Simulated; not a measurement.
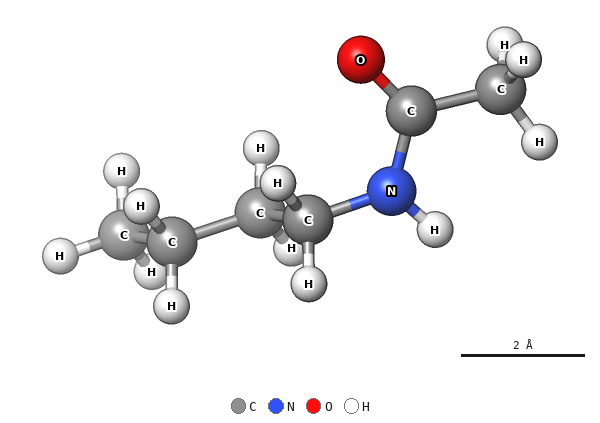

**Figure 1.** The structure as given in the input (ball-and-stick view, seen at a tilt). Bond lengths as drawn: C–C 1.51 to 1.52 Å, C–H 1.09 to 1.10 Å, C–N 1.36 to 1.44 Å, C–O 1.22 Å and H–N 1.00 Å.

Single-point calculation, with input and output: C6H13NO

C6H13NO, set up with RKS PBE1PBE-d3bjatm/pcseg-2.

The geometry comes from this level: PBE0-D4/def2-TZVP.

## Input
```yaml
crystal:
  periodic: [false, false, false]
  atoms:
    - {symbol: C, position_ang: [-0.411111, -3.371726, 0.071323]}
    - {symbol: C, position_ang: [0.452899, -2.223136, -0.419116]}
    - {symbol: C, position_ang: [-0.195783, -0.865838, -0.209217]}
    - {symbol: C, position_ang: [0.678510, 0.277194, -0.699955]}
    - {symbol: N, position_ang: [0.093262, 1.579881, -0.488890]}
    - {symbol: C, position_ang: [0.258634, 2.257947, 0.673474]}
    - {symbol: C, position_ang: [-0.474226, 3.572537, 0.772526]}
    - {symbol: O, position_ang: [0.957218, 1.843482, 1.578244]}
    - {symbol: H, position_ang: [-1.371276, -3.394359, -0.451887]}
    - {symbol: H, position_ang: [-0.620884, -3.275683, 1.140034]}
    - {symbol: H, position_ang: [0.076028, -4.336515, -0.086601]}
    - {symbol: H, position_ang: [0.676747, -2.359692, -1.484005]}
    - {symbol: H, position_ang: [1.418577, -2.242094, 0.098545]}
    - {symbol: H, position_ang: [-1.163171, -0.834058, -0.725514]}
    - {symbol: H, position_ang: [-0.400539, -0.711131, 0.855019]}
    - {symbol: H, position_ang: [0.892981, 0.163267, -1.766944]}
    - {symbol: H, position_ang: [1.631636, 0.264649, -0.166992]}
    - {symbol: H, position_ang: [-0.553699, 1.939169, -1.167658]}
    - {symbol: H, position_ang: [-1.013085, 3.846139, -0.136004]}
    - {symbol: H, position_ang: [-1.180111, 3.515193, 1.602804]}
    - {symbol: H, position_ang: [0.247414, 4.354773, 1.010794]}
basis:
  gaussian: {orbitals: pcseg-2, nuclear_model: gaussian}
hamiltonian: {xc: {name: PBE1PBE}, dispersion: d3bjatm}
output: {forces: true}
```

Hardware: 2 CPU threads, shared host.

Launched with:
```bash
dft run in.yaml --threads 2 --pin off --events-out ev --progress --plain --max-ram 22528MiB --backend cuda --devices 0, --max-vram 18GiB
```

## The program's output
```
Error: YAML parse error: error: line 27 column 19: hamiltonian.xc: no functional is named "PBE1PBE"; the names, which are not case-sensitive, are SVWN5, SPW92, PBE, PBE0, PBEsol, revPBE, revPBE0, RPBE, rPW86-PBE, HSE06, wPBEh, LC-wPBE, HISS, HF, BLYP, B3LYP, B3LYP5, BHLYP, CAM-B3LYP, r2SCAN, r2SCANh, r2SCAN0, r2SCAN50, B97, wB97, wB97X, wB97X-V, B97M-V, wB97M-V, B2PLYP, B2GP-PLYP, PBE0-DH, PBE-QIDH
  --> <input>:27:19
   |
25 | basis:
26 |   gaussian: {orbitals: pcseg-2, nuclear_model: gaussian}
27 | hamiltonian: {xc: {name: PBE1PBE}, dispersion: d3bjatm}
   |                   ^ hamiltonian.xc: no functional is named "PBE1PBE"; the names, which are not case-sensitive, are SVWN5, SPW92, PBE, PBE0, PBEsol, revPBE, revPBE0, RPBE, rPW86-PBE, HSE06, wPBEh, LC-wPBE, HISS, HF, BLYP, B3LYP, B3LYP5, BHLYP, CAM-B3LYP, r2SCAN, r2SCANh, r2SCAN0, r2SCAN50, B97, wB97, wB97X, wB97X-V, B97M-V, wB97M-V, B2PLYP, B2GP-PLYP, PBE0-DH, PBE-QIDH
28 | output: {forces: true}
   |
```

## Outcome

- outcome: refused by the program

This input holds a deliberate fault: method. The program refused the input: “YAML parse error: error: line 27 column 19: hamiltonian.xc: no functional is named "PBE1PBE" …”

Timing: the run behind this (21 atoms in its input) lasted 0.05 s of wall time on one NVIDIA H100 GPU, with 2 threads of AMD EPYC 7R13. The machine and GPU were shared with other jobs. The program was a development build.
